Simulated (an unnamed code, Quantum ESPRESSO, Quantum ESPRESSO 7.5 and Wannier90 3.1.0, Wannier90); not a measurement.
# Ballistic channels from Wannier functions: straight Mg chain, spacing 3.00 Å

How many channels does the wire offer, and does a small Wannier basis get them right? The wire: straight Mg chain, spacing 3.00 Å.

Program: Quantum ESPRESSO 7.5 and Wannier90 3.1.0. Level of theory: plane-wave DFT, PBE, GBRV ultrasoft pseudopotentials (cross-check by the unnamed code with PAW datasets). Results are calculated unless marked as measured.

### 1. The structure

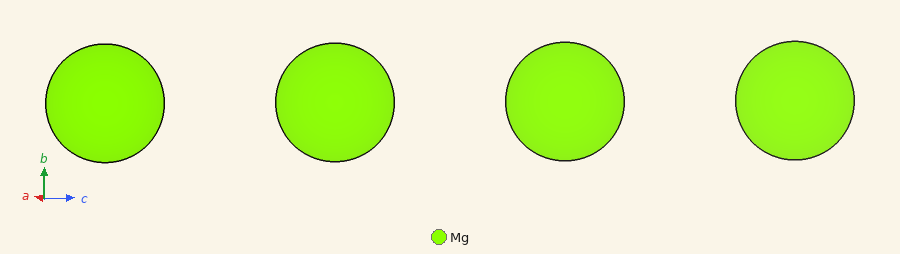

The starting structure, seen from the side, with the c axis across the page (magnesium green). 1×1×3 cells are drawn. Some periodic images of atoms are drawn too.

The cell holds 1 atom: 1 Mg. Its edges and angles: a = 8.000 Å, b = 8.000 Å, c = 3.000 Å, α = 90.0°, β = 90.0°, γ = 90.0°. Vacuum lies along a and b. The structure's axis is c.

### 2. Self-consistent run

scf.in reads:

```
&control
  prefix = 'scf'
  outdir = './out'
  pseudo_dir = './pseudo'
  calculation = 'scf'
  tprnfor = .true.
/
&system
  ibrav = 0
  nat = 1
  ntyp = 1
  ecutwfc = 34
  ecutrho = 170
  occupations = 'smearing'
  smearing = 'mv'
  degauss = 0.005
/
&electrons
  conv_thr = 1e-07
  mixing_beta = 0.4
  electron_maxstep = 120
  mixing_mode = 'local-TF'
/
ATOMIC_SPECIES
  Mg  24.3050  mg_pbe_v1.4.uspp.F.UPF
CELL_PARAMETERS angstrom
  8.00000000000000 0.00000000000000 0.00000000000000
  0.00000000000000 8.00000000000000 0.00000000000000
  0.00000000000000 0.00000000000000 3.00000000000000
ATOMIC_POSITIONS crystal
  Mg  0.000000000000 0.000000000000 0.000000000000
K_POINTS automatic
  1 1 24 0 0 0
```

Started as:

```sh
OMP_NUM_THREADS=1 mpirun -n 2 pw.x -nk 2 -in scf.in > scf.out
```

The program printed:

```text
Program PWSCF v.7.5 starts
[citation notice left out]

     Parallel version (MPI & OpenMP), running on       2 processor cores
     Number of MPI processes:                 2
     Threads/MPI process:                     1

     MPI processes distributed on     1 nodes
[...]
Current dimensions of program PWSCF are:
     Max number of different atomic species (ntypx) = 10
     Max number of k-points (npk) =  40000
     Max angular momentum in pseudopotentials (lmaxx) =  4
     Message from routine setup:
     using ibrav=0 with symmetry is DISCOURAGED, use correct ibrav instead

     K-points division:     npool     =       2
     Subspace diagonalization in iterative solution of the eigenvalue problem:
     a serial algorithm will be used

     G-vector sticks info
     --------------------
     sticks:   dense  smooth     PW     G-vecs:    dense   smooth      PW
     Sum        3093    2469    749                48483    34617    5727

     Using Slab Decomposition

     bravais-lattice index     =            0
     lattice parameter (alat)  =      15.1178  a.u.
     unit-cell volume          =    1295.6802 (a.u.)^3
     number of atoms/cell      =            1
     number of atomic types    =            1
     number of electrons       =        10.00
     number of Kohn-Sham states=            9
     kinetic-energy cutoff     =      34.0000  Ry
     charge density cutoff     =     170.0000  Ry
     scf convergence threshold =      1.0E-07
     mixing beta               =       0.4000
     number of iterations used =            8  local-TF  mixing
     Exchange-correlation=  SLA  PW   PBX  PBC
                           (   1   4   3   4   0   0   0)

     celldm(1)=  15.117809  celldm(2)=   0.000000  celldm(3)=   0.000000
     celldm(4)=   0.000000  celldm(5)=   0.000000  celldm(6)=   0.000000

     crystal axes: (cart. coord. in units of alat)
               a(1) = (   1.000000   0.000000   0.000000 )
               a(2) = (   0.000000   1.000000   0.000000 )
               a(3) = (   0.000000   0.000000   0.375000 )

     reciprocal axes: (cart. coord. in units 2 pi/alat)
               b(1) = (  1.000000  0.000000  0.000000 )
               b(2) = (  0.000000  1.000000  0.000000 )
               b(3) = (  0.000000  0.000000  2.666667 )

     PseudoPot. # 1 for Mg read from file:
     ./pseudo/mg_pbe_v1.4.uspp.F.UPF
     Pseudo is Ultrasoft, Zval = 10.0
     Generated by new atomic code, or converted to UPF format
     Using radial grid of  821 points,  7 beta functions with:
                l(1) =   0
                l(2) =   0
                l(3) =   0
                l(4) =   1
                l(5) =   1
                l(6) =   2
                l(7) =   2
     Q(r) pseudized with  8 coefficients,  rinner =    1.200   1.200   1.200
                                                       1.200   1.200

     atomic species   valence    mass     pseudopotential
     Mg               10.00    24.30500     Mg( 1.00)

     16 Sym. Ops., with inversion, found

   Cartesian axes

     site n.     atom                  positions (alat units)
         1        Mg     tau(   1) = (   0.0000000   0.0000000   0.0000000  )

     number of k points=    13  Marzari-Vanderbilt smearing, width (Ry)=  0.0050
                       cart. coord. in units 2pi/alat
        k(    1) = (   0.0000000   0.0000000   0.0000000), wk =   0.0833333
        k(    2) = (   0.0000000   0.0000000   0.1111111), wk =   0.1666667
        k(    3) = (   0.0000000   0.0000000   0.2222222), wk =   0.1666667
        k(    4) = (   0.0000000   0.0000000   0.3333333), wk =   0.1666667
        k(    5) = (   0.0000000   0.0000000   0.4444444), wk =   0.1666667
        k(    6) = (   0.0000000   0.0000000   0.5555556), wk =   0.1666667
        k(    7) = (   0.0000000   0.0000000   0.6666667), wk =   0.1666667
        k(    8) = (   0.0000000   0.0000000   0.7777778), wk =   0.1666667
        k(    9) = (   0.0000000   0.0000000   0.8888889), wk =   0.1666667
        k(   10) = (   0.0000000   0.0000000   1.0000000), wk =   0.1666667
[...]
k(   13) = (   0.0000000   0.0000000  -1.3333333), wk =   0.0833333

     Dense  grid:    48483 G-vectors     FFT dimensions: (  64,  64,  24)

     Smooth grid:    34617 G-vectors     FFT dimensions: (  60,  60,  24)

     Estimated max dynamical RAM per process >     110.79 MB

     Estimated total dynamical RAM >     209.75 MB

     Initial potential from superposition of free atoms

     starting charge       9.6998, renormalised to      10.0000

     negative rho (up, down):  1.183E-06 0.000E+00
     Starting wfcs are    5 randomized atomic wfcs +    4 random wfcs

     total cpu time spent up to now is        1.9 secs

     per-process dynamical memory:    32.1 Mb

     Self-consistent Calculation

     iteration #  1     ecut=    34.00 Ry     beta= 0.40
     Davidson diagonalization with overlap
     ethr =  1.00E-02,  avg # of iterations =  7.5
     Minimization algorithm failed to find Fermi energy: reverting to bisection
     Possible cause: smearing is larger than the electronic band-gap.

     negative rho (up, down):  8.591E-04 0.000E+00

     total cpu time spent up to now is        3.1 secs

     total energy              =    -125.27406399 Ry
     estimated scf accuracy    <       0.14981303 Ry

     iteration #  2     ecut=    34.00 Ry     beta= 0.40
[...]
negative rho (up, down):  4.396E-03 0.000E+00

[...]
total energy              =    -125.22381010 Ry
     estimated scf accuracy    <       0.08176336 Ry

     iteration #  3     ecut=    34.00 Ry     beta= 0.40
[...]
negative rho (up, down):  3.876E-03 0.000E+00

[...]
total energy              =    -125.23368681 Ry
     estimated scf accuracy    <       0.00809544 Ry

     iteration #  4     ecut=    34.00 Ry     beta= 0.40
[...]
negative rho (up, down):  2.701E-03 0.000E+00

[...]
total energy              =    -125.23296238 Ry
     estimated scf accuracy    <       0.00160427 Ry

     iteration #  5     ecut=    34.00 Ry     beta= 0.40
[...]
negative rho (up, down):  6.582E-04 0.000E+00

[...]
total energy              =    -125.23326093 Ry
     estimated scf accuracy    <       0.00011109 Ry

     iteration #  6     ecut=    34.00 Ry     beta= 0.40
[...]
negative rho (up, down):  4.506E-04 0.000E+00

[...]
total energy              =    -125.23319556 Ry
     estimated scf accuracy    <       0.00002670 Ry

     iteration #  7     ecut=    34.00 Ry     beta= 0.40
[...]
negative rho (up, down):  1.419E-05 0.000E+00

[...]
total energy              =    -125.23318145 Ry
     estimated scf accuracy    <       0.00001645 Ry

     iteration #  8     ecut=    34.00 Ry     beta= 0.40
[...]
negative rho (up, down):  3.446E-07 0.000E+00

[...]
total energy              =    -125.23316595 Ry
     estimated scf accuracy    <       0.00000102 Ry

     iteration #  9     ecut=    34.00 Ry     beta= 0.40
[...]
negative rho (up, down):  3.022E-07 0.000E+00

[...]
total energy              =    -125.23315806 Ry
     estimated scf accuracy    <       0.00000033 Ry

     iteration # 10     ecut=    34.00 Ry     beta= 0.40
[...]
negative rho (up, down):  1.087E-06 0.000E+00

[...]
total energy              =    -125.23315750 Ry
     estimated scf accuracy    <       0.00000016 Ry

     iteration # 11     ecut=    34.00 Ry     beta= 0.40
[...]
negative rho (up, down):  2.081E-07 0.000E+00

[...]
End of self-consistent calculation

          k = 0.0000 0.0000 0.0000 (  4319 PWs)   bands (ev):

   -78.3286 -45.1393 -45.1393 -44.9938  -5.0157  -1.0161  -1.0161   0.3833
     1.3109

          k = 0.0000 0.0000 0.1111 (  4331 PWs)   bands (ev):

   -78.3286 -45.1394 -45.1394 -44.9943  -4.9866  -0.9884  -0.9884   0.4119
     1.3399

          k = 0.0000 0.0000 0.2222 (  4327 PWs)   bands (ev):

   -78.3285 -45.1393 -45.1393 -44.9958  -4.8995  -0.9052  -0.9052   0.4977
     1.4268

          k = 0.0000 0.0000 0.3333 (  4359 PWs)   bands (ev):

   -78.3284 -45.1392 -45.1392 -44.9988  -4.7545  -0.7665  -0.7665   0.6403
     1.5716

          k = 0.0000 0.0000 0.4444 (  4335 PWs)   bands (ev):

   -78.3281 -45.1388 -45.1388 -45.0019  -4.5522  -0.5724  -0.5724   0.8390
     1.7743

          k = 0.0000 0.0000 0.5556 (  4307 PWs)   bands (ev):

   -78.3278 -45.1383 -45.1383 -45.0053  -4.2930  -0.3230  -0.3230   1.0917
     2.0349

[...]
the Fermi energy is    -1.1225 ev

     WARNING: integrated charge=    10.00151281, expected=    10.00000000

!    total energy              =    -125.23316139 Ry
     estimated scf accuracy    <          4.1E-09 Ry
     smearing contrib. (-TS)   =       0.00000658 Ry
     internal energy E=F+TS    =    -125.23316797 Ry

     The total energy is F=E-TS. E is the sum of the following terms:
     one-electron contribution =    -175.35503337 Ry
     hartree contribution      =      82.58283401 Ry
     xc contribution           =     -16.73964065 Ry
     ewald contribution        =     -15.72132796 Ry

     convergence has been achieved in  11 iterations

     Forces acting on atoms (cartesian axes, Ry/au):

     atom    1 type  1   force =     0.00000000    0.00000000    0.00000000

     Total force =     0.000000     Total SCF correction =     0.000000

[...]
=------------------------------------------------------------------------------=
   JOB DONE.
=------------------------------------------------------------------------------=
```

Run time: 14 s. Hardware: 2 MPI ranks of Intel Xeon Platinum 8488C (Sapphire Rapids), shared host; peak memory 0.28 GiB.

This step gave:

| Property | Result |
| --- | --- |
| free energy | -1703.8840 eV |
| Fermi energy | -1.123 eV |

The program's own clock; routines nest. Time by routine:

| routine | wall time (s) | calls |
| --- | --- | --- |
| PWSCF | 13.14 | 1 |
| electrons | 11.03 | 1 |
| c_bands | 3.79 | 11 |
| cegterg | 2.98 | 77 |
| h_psi | 2.88 | 290 |
| mix_rho | 2.82 | 11 |
| vloc_psi | 2.65 | 290 |
| fftw | 2.63 | 4305 |
| sum_band | 2.32 | 11 |
| init_run | 1.75 | 1 |
| newd | 1.73 | 12 |
| ffts | 1.57 | 1253 |
| fft | 0.58 | 156 |
| hinit0 | 0.57 | 1 |

The run needed 11 iterations to bring the estimated error under 1e-07 Ry.

### 3. Full uniform mesh without symmetry

Wannier90 needs the states on a whole uniform mesh, listed point by point, without symmetry.

nscf.in reads:

```
&control
  prefix = 'nscf'
  outdir = './out'
  pseudo_dir = './pseudo'
  calculation = 'nscf'
/
&system
  ibrav = 0
  nat = 1
  ntyp = 1
  ecutwfc = 34
  ecutrho = 170
  occupations = 'smearing'
  smearing = 'mv'
  degauss = 0.005
  nosym = .true.
  noinv = .true.
  nbnd = 15
/
&electrons
  conv_thr = 1e-09
  mixing_beta = 0.4
  electron_maxstep = 120
  mixing_mode = 'local-TF'
  diago_full_acc = .true.
/
ATOMIC_SPECIES
  Mg  24.3050  mg_pbe_v1.4.uspp.F.UPF
CELL_PARAMETERS angstrom
  8.00000000000000 0.00000000000000 0.00000000000000
  0.00000000000000 8.00000000000000 0.00000000000000
  0.00000000000000 0.00000000000000 3.00000000000000
ATOMIC_POSITIONS crystal
  Mg  0.000000000000 0.000000000000 0.000000000000
K_POINTS crystal
12
  0.0000000000 0.0000000000 0.0000000000 0.0833333333
  0.0000000000 0.0000000000 0.0833333333 0.0833333333
  0.0000000000 0.0000000000 0.1666666667 0.0833333333
  0.0000000000 0.0000000000 0.2500000000 0.0833333333
  0.0000000000 0.0000000000 0.3333333333 0.0833333333
  0.0000000000 0.0000000000 0.4166666667 0.0833333333
  0.0000000000 0.0000000000 0.5000000000 0.0833333333
  0.0000000000 0.0000000000 0.5833333333 0.0833333333
  0.0000000000 0.0000000000 0.6666666667 0.0833333333
  0.0000000000 0.0000000000 0.7500000000 0.0833333333
  0.0000000000 0.0000000000 0.8333333333 0.0833333333
  0.0000000000 0.0000000000 0.9166666667 0.0833333333
```

Started as:

```sh
cp -r out/scf.save out/nscf.save
cp out/scf.xml out/nscf.xml
OMP_NUM_THREADS=1 mpirun -n 2 pw.x -nk 1 -in nscf.in > nscf.out
```

The program printed:

```text
[banner, memory and clock lines left out]
Program PWSCF v.7.5 starts
[citation notice left out]

[...]
bravais-lattice index     =            0
     lattice parameter (alat)  =      15.1178  a.u.
     unit-cell volume          =    1295.6802 (a.u.)^3
     number of atoms/cell      =            1
     number of atomic types    =            1
     number of electrons       =        10.00
     number of Kohn-Sham states=           15
     kinetic-energy cutoff     =      34.0000  Ry
     charge density cutoff     =     170.0000  Ry
     Exchange-correlation=  SLA  PW   PBX  PBC
                           (   1   4   3   4   0   0   0)

[...]
PseudoPot. # 1 for Mg read from file:
     ./pseudo/mg_pbe_v1.4.uspp.F.UPF
     Pseudo is Ultrasoft, Zval = 10.0
     Generated by new atomic code, or converted to UPF format
     Using radial grid of  821 points,  7 beta functions with:
                l(1) =   0
                l(2) =   0
                l(3) =   0
                l(4) =   1
                l(5) =   1
                l(6) =   2
                l(7) =   2
     Q(r) pseudized with  8 coefficients,  rinner =    1.200   1.200   1.200
                                                       1.200   1.200

     atomic species   valence    mass     pseudopotential
     Mg               10.00    24.30500     Mg( 1.00)

     No symmetry found

[...]
number of k points=    12  Marzari-Vanderbilt smearing, width (Ry)=  0.0050
[...]
Dense  grid:    48483 G-vectors     FFT dimensions: (  64,  64,  24)

     Smooth grid:    34617 G-vectors     FFT dimensions: (  60,  60,  24)

     The potential is recalculated from file :
     ./out/nscf.save/charge-density

     negative rho (up, down):  2.081E-07 0.000E+00
     Starting wfcs are    5 randomized atomic wfcs +   10 random wfcs

     Band Structure Calculation
     Davidson diagonalization with overlap

     ethr =  1.00E-11,  avg # of iterations = 53.4

     End of band structure calculation

          k = 0.0000 0.0000 0.0000 (  4319 PWs)   bands (ev):

   -78.3282 -45.1390 -45.1390 -44.9934  -5.0164  -1.0175  -1.0175   0.3685
     1.3079   2.7120   3.2379   3.2379   3.6042   6.4066   6.6577

          k = 0.0000 0.0000 0.2222 (  4327 PWs)   bands (ev):

   -78.3281 -45.1390 -45.1390 -44.9954  -4.9002  -0.9066  -0.9066   0.4830
     1.4238   2.8274   3.3525   3.3525   3.7121   6.5202   6.7690

[...]
the Fermi energy is    -1.1209 ev
     (compare with:    -1.1225 eV, computed in scf)

[...]
```

The job ended after 8 s (2 MPI ranks; peak memory 0.12 GiB; 16 s of CPU time).

Read from the output:

```
Fermi energy : -1.121 eV
```

The program's own clock; routines nest. Time by routine:

| routine | wall time (s) | calls |
| --- | --- | --- |
| PWSCF | 7.26 | 1 |
| electrons | 6.15 | 1 |
| c_bands | 6.15 | 1 |
| cegterg | 5.91 | 37 |
| h_psi | 4.6 | 690 |
| vloc_psi | 4.3 | 690 |
| fftw | 3.82 | 9446 |
| init_run | 0.91 | 1 |
| potinit | 0.38 | 1 |
| hinit0 | 0.38 | 1 |
| ffts | 0.35 | 1 |
| interpolate | 0.35 | 1 |
| fft | 0.31 | 12 |
| cdiaghg | 0.22 | 653 |

[end of part 1 of 5]

[Logs are printed without paths, hosts, clocks, repeated set-up lines and the standing remarks that a program may print on its own settings, such as how far it seeks lower states.]

[Hosts, paths, dates, database ids (printed as entryN), source tags and the programs' standing remarks are cut or masked in the printed files.]

[Maps of the electrostatic potential energy from the unnamed code leave out the sawtooth potential of an applied field or a dipole correction, so their vacuum need not be flat; planar profiles and work functions include it.]
